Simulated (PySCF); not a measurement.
**C$_{3}$H$_{6}$ClO$_{2}$Si (doublet): density, localisation and related maps**

The calculation's input:

```
{"job": {"kind": "epr", "basis": "pcH-1"}, "charge": 0, "multiplicity": 2}
Cl    -1.150620     1.098850    -1.760070
C     -1.194755     0.114324    -0.050198
C     -0.578878     0.943298     0.925894
O      0.742422     1.043082     1.028382
Si     1.766839     0.177859     0.050809
O      0.901002    -1.067227    -0.530616
C     -0.482368    -1.188952    -0.365802
H     -2.262744    -0.020648     0.085078
H     -1.133895     1.684655     1.480376
H      2.762678    -0.316550     0.983282
H      2.188674     1.040609    -1.039343
H     -0.885824    -1.622072    -1.287085
H     -0.676920    -1.886742     0.461565
```

Launched as:

```sh
OMP_NUM_THREADS=1 python probes_run.py task.json out
```

Geometry: GFN2-xTB.

Computed with UKS B3LYP, pcH-1 on C Cl H O Si, non-relativistic, mean-field spin-orbit, GIAO (PySCF).

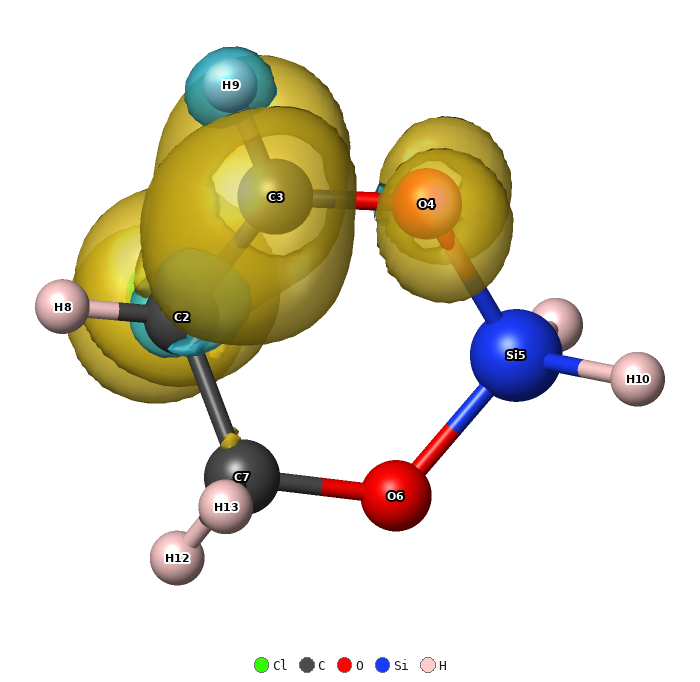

Figure 1. Isosurfaces of the spin density (α minus β) at +0.015 (yellow) and −0.015 e/Å³ (cyan), seen across its widest extent.

> Where is the unpaired spin?

The unpaired spin (1 electron) lies mostly on C3 (about 0.5), Cl1 (about 0.2) and O4 (about 0.2), in electrons by Hirshfeld's partition.

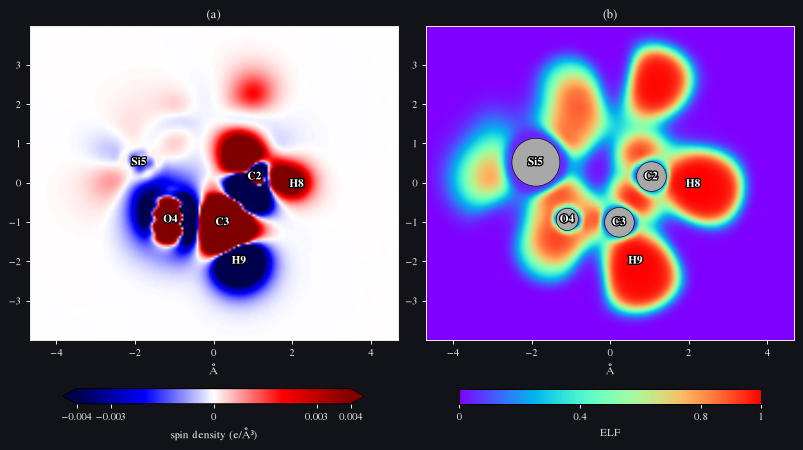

Figure 2. (a) spin density; (b) ELF on the plane of atoms C2, C3 and O4. Grey discs cover the atomic cores in the ELF map.

> What do the fields say about this system?

- The section cuts through C, O, Si and H sites.
- C–O (1.33 Å): the ELF peaks at about 0.90 between the atoms; a shared but strongly polarised pair.
- C–C (1.42 Å): the ELF peaks at about 0.95 between the atoms: localised, covalent bonding.
- C–H (1.08 Å): the ELF climbs to about 1 towards the hydrogen, as it does in any bond to H: an ordinary covalent bond to hydrogen.
- The ELF also peaks beside O4 and O6, away from the bonds: non-bonding electrons, paired or unpaired.

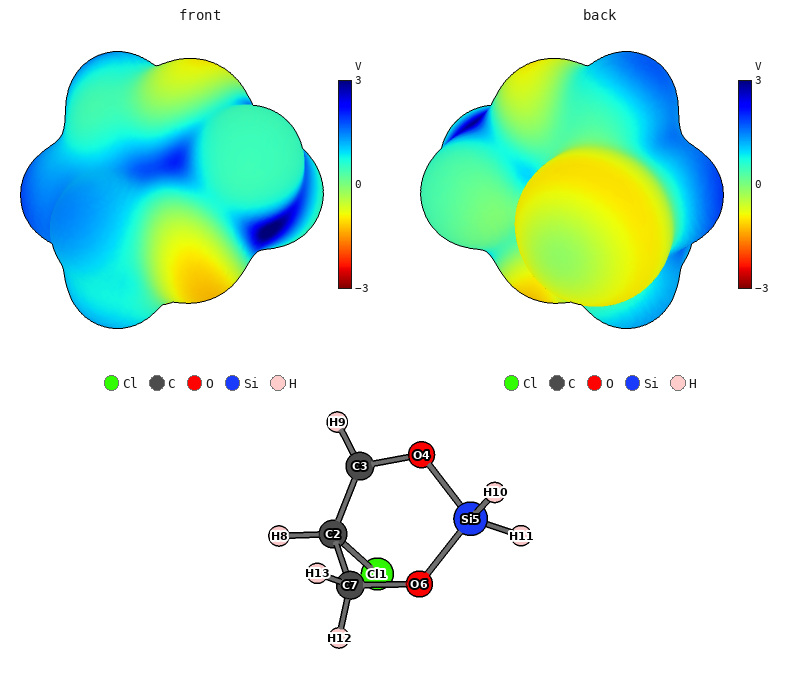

Figure 3. The molecular electrostatic potential painted on the density surface at 0.004 e/bohr³, seen from the front and from behind; the colour scale runs from red (negative) to blue (positive). The bare structure is drawn below in the same view.

> Describe the electrostatic potential map.

The most negative region (about −1.2 V) lies over O6, the most positive (about +2.8 V) over Si5. O6 is a likely acceptor of a hydrogen bond.

The PySCF run behind this (13 atoms in its input) took 71 s (wall time) on one thread of Arm Neoverse V2, with a peak memory of 1 GiB. The host was shared, so the time is rough.
